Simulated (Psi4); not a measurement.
# M06-L/def2-TZVPD (core potential, ints tolerance 1e-10, sweep point 5) run of AgI (SMILES [Ag][I])

What is the vertical ionisation energy of AgI at M06-L/def2-TZVPD (core potential, ints tolerance 1e-10, sweep point 5)? 

Program for the calculation: Psi4 1.11.

4 further runs of the same task are left out: 4 set aside as unsound or not needed.

**1. Starting point**

AgI: 2 atoms, total charge 0, spin state singlet. As SMILES, `[Ag][I]`. Geometry: the measured bond length.

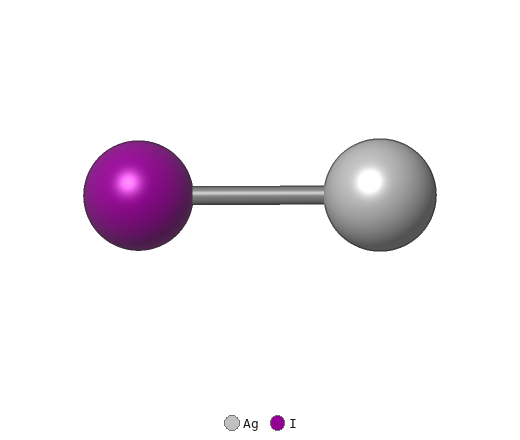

The structure, seen from a chosen angle (silver light grey, iodine purple).

**2. A single-point energy at M06-L/def2-TZVPD (core potential, ints tolerance 1e-10, sweep point 5)**

agi.dat reads:

```
memory 1.6 GB

molecule {
  0 1
  Ag     0.00000000     0.00000000     0.00000000
  I      0.00000000     0.00000000     4.80863678
  units bohr
  symmetry c1
}

set globals {
  basis                def2-TZVPD
  puream               true
  scf_type             direct
  dft_radial_points    99
  dft_spherical_points 590
  ints_tolerance       1e-10
  maxiter              60
}

energy('m06-l')
```

Command:

```bash
psi4 -n 1 agi.dat agi.out
```

agi.out:

```text
[...]
    !!!  WARNING: ECP capability is in beta. Please check occupations closely.  !!!
[...]
  Running in c1 symmetry.
[...]
  Nuclear repulsion =   98.780594528497545
[...]
  Multiplicity = 1
[...]
  Nalpha       = 22
  Nbeta        = 22
[...]
    Number of basis functions: 99
[...]
   @DF-RKS iter   1:  -444.12001991317771   -1.34761e+00   1.36000e-02 ADIIS/DIIS
[...]
   @RKS iter  13:  -445.01774607668898   -1.93666e-10   1.50806e-07 DIIS
[...]
    Orbital Energies [Eh]
    ---------------------
    Doubly Occupied:
       1A     -6.725877     2A     -4.761141     3A     -4.752085
       4A     -4.752085     5A     -3.679796     6A     -2.292240
       7A     -2.287132     8A     -2.287132     9A     -1.834110
      10A     -1.831614    11A     -1.831614    12A     -1.824471
      13A     -1.824465    14A     -0.609284    15A     -0.338392
      16A     -0.323041    17A     -0.323041    18A     -0.310771
      19A     -0.310767    20A     -0.244819    21A     -0.209897
      22A     -0.209897
[...]
  @RKS Final Energy:  -445.01774607668898
   => Energetics <=
    Nuclear Repulsion Energy =             98.7805945284975451
    One-Electron Energy =                -976.8189892661240492
    Two-Electron Energy =                 469.7285602780602289
    DFT Exchange-Correlation Energy =     -36.7079116171227255
    Empirical Dispersion Energy =           0.0000000000000000
    VV10 Nonlocal Energy =                  0.0000000000000000
    Total Energy =                       -445.0177460766889794
[...]
 Multipole Moments:
 ------------------------------------------------------------------------------------
     Multipole            Electronic (a.u.)      Nuclear  (a.u.)        Total (a.u.)
 ------------------------------------------------------------------------------------
 L = 1.  Multiply by 2.5417464519 to convert [e a0] to [Debye]
 Dipole X            :         -0.0000441            0.0000000           -0.0000441
 Dipole Y            :         -0.0000113            0.0000000           -0.0000113
 Dipole Z            :         -7.1584324            5.3769450           -1.7814873
 Magnitude           :                                                    1.7814873
[...]
```

Run time: 15 s. Hardware: 1 thread of Intel Xeon Platinum 8259CL at 2.50GHz (Skylake/Cascade Lake), shared host; peak memory 0.86 GiB.

**3. The doublet cation at the same level**

agi.in reads:

```
memory 1600 mb

molecule mol {
  1 2
  Ag     0.00000000     0.00000000     0.00000000
  I      0.00000000     0.00000000     4.80863678
  units au
  symmetry c1
}

set {
  basis def2-TZVPD
  reference uks
  puream true
  scf_type direct
  dft_radial_points 99
  dft_spherical_points 590
  ints_tolerance 1e-10
  maxiter 150
}

energy('m06-l')
print_variables()
```

Command:

```bash
psi4 -i agi.in -o agi.out -n 1
```

agi.out:

```text
[...]
    !!!  WARNING: ECP capability is in beta. Please check occupations closely.  !!!
[...]
  Running in c1 symmetry.
[...]
  Nuclear repulsion =   98.780594528497545
[...]
  Multiplicity = 2
[...]
  Nalpha       = 22
  Nbeta        = 21
[...]
    Number of basis functions: 99
[...]
   @DF-UKS iter   1:  -443.30767128223056   -5.35264e-01   1.60965e-02 DIIS/ADIIS
[...]
   @UKS iter  13:  -444.69715579170372   -1.38414e-10   1.76274e-07 DIIS
[...]
   @S^2 Observed:                7.541148539E-01
[...]
    Orbital Energies [Eh]
    ---------------------
    Alpha Occupied:
       1A     -7.004986     2A     -5.044228     3A     -5.032862
       4A     -5.025532     5A     -3.899389     6A     -2.512538
       7A     -2.509285     8A     -2.503811     9A     -2.117646
      10A     -2.115831    11A     -2.109949    12A     -2.100191
      13A     -2.099625    14A     -0.887338    15A     -0.566805
      16A     -0.552070    17A     -0.541733    18A     -0.527676
      19A     -0.527650    20A     -0.492448    21A     -0.475720
      22A     -0.456397
    Alpha Virtual:
      23A     -0.299748    24A     -0.178614    25A     -0.172314
[...]
  @UKS Final Energy:  -444.69715579170372
   => Energetics <=
    Nuclear Repulsion Energy =             98.7805945284975451
    One-Electron Energy =                -965.8492135902113205
    Two-Electron Energy =                 458.8626730333837713
    DFT Exchange-Correlation Energy =     -36.4912097633737389
    Empirical Dispersion Energy =           0.0000000000000000
    VV10 Nonlocal Energy =                  0.0000000000000000
    Total Energy =                       -444.6971557917037217
[...]
 Multipole Moments:
 ------------------------------------------------------------------------------------
     Multipole            Electronic (a.u.)      Nuclear  (a.u.)        Total (a.u.)
 ------------------------------------------------------------------------------------
 L = 1.  Multiply by 2.5417464519 to convert [e a0] to [Debye]
 Dipole X            :         -0.0000117            0.0000000           -0.0000117
 Dipole Y            :         -0.0000369            0.0000000           -0.0000369
 Dipole Z            :         -6.4123661            5.3769450           -1.0354211
 Magnitude           :                                                    1.0354211
[...]
```

Wall time 20 s (1 thread of Intel Xeon Platinum 8259CL at 2.50GHz (Skylake/Cascade Lake), shared host); peak memory 0.86 GiB.

**4. Outcome**

Level: M06-L/def2-TZVPD (core potential, ints tolerance 1e-10, sweep point 5).

| quantity | value |
| --- | --- |
| singlet AgI: total energy | -445.01775 Eh |
| singlet AgI: dipole moment | 4.53 D |
| singlet AgI: HOMO energy | -5.71 eV |
| singlet AgI: LUMO energy | -3.23 eV |
| singlet AgI: HOMO–LUMO gap | 2.48 eV |
| doublet cation: total energy | -444.69716 Eh |
| doublet cation: HOMO energy (highest over α and β) | -12.14 eV |
| doublet cation: LUMO energy (lowest over α and β) | -11.80 eV |
| doublet cation: ⟨S²⟩ | 0.754 |
| vertical ionisation energy (to the doublet cation) | 8.724 eV |

**Reading.** The vertical ionisation energy comes to 8.72 eV (201 kcal/mol). −ε(HOMO) before ionisation, 5.71 eV, is 3.01 eV below this ionisation energy.
